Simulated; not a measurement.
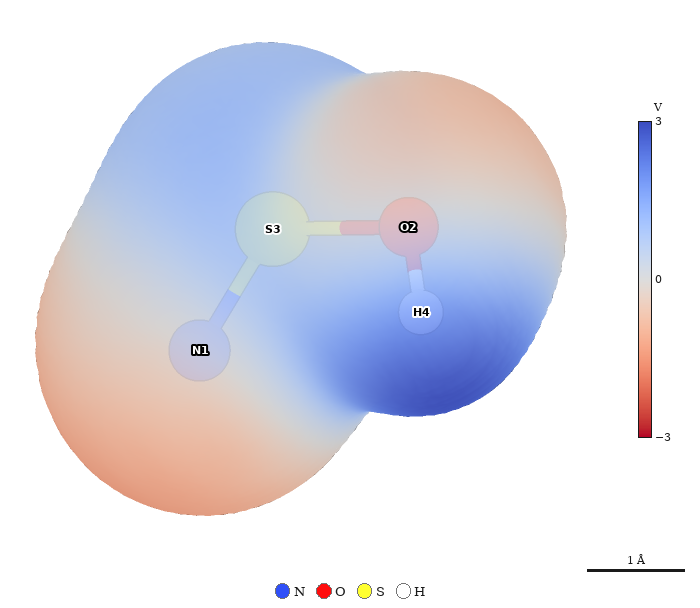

HNOS (SMILES N#SO). The molecular electrostatic potential painted on the density surface at 0.002 e/bohr³, seen at a tilt; the colour scale runs from red (negative) to blue (positive).

Geometry: B3LYP/6-31G*.

Theory: isolated molecule in a Gaussian basis; Kohn-Sham density functional theory, functional PBE0.

Input

```
crystal:
  periodic: [false, false, false]
  atoms:
    - {symbol: N, position_ang: [-1.047390, -0.034086, -1.506051]}
    - {symbol: O, position_ang: [-0.333928, -0.339674, 1.098802]}
    - {symbol: S, position_ang: [-1.410122, -0.597524, -0.197363]}
    - {symbol: H, position_ang: [0.431390, 0.182324, 0.780021]}
basis:
  gaussian: {orbitals: def2-TZVPD}
magnetization: {spin_polarized: false}
hamiltonian: {xc: {name: PBE0}}
output: {forces: true, orbitals: {seedname: orbitals}}
```

Run with:

```sh
dft run input.yaml --threads 1 --pin off --max-ram 2610MiB --events-out events.jsonl --progress --plain --runs-dir runs
```

**Describe the electrostatic potential map.**

The most negative region (about −1.3 V) lies over N1, the most positive (about +2.9 V) over H4. N1 is a likely acceptor of a hydrogen bond.

Time and hardware: the run behind this (4 atoms in its input) took 4.5 s (wall time) on one thread of Intel Xeon Platinum 8488C (Sapphire Rapids). The host was shared, and the program was a development build.
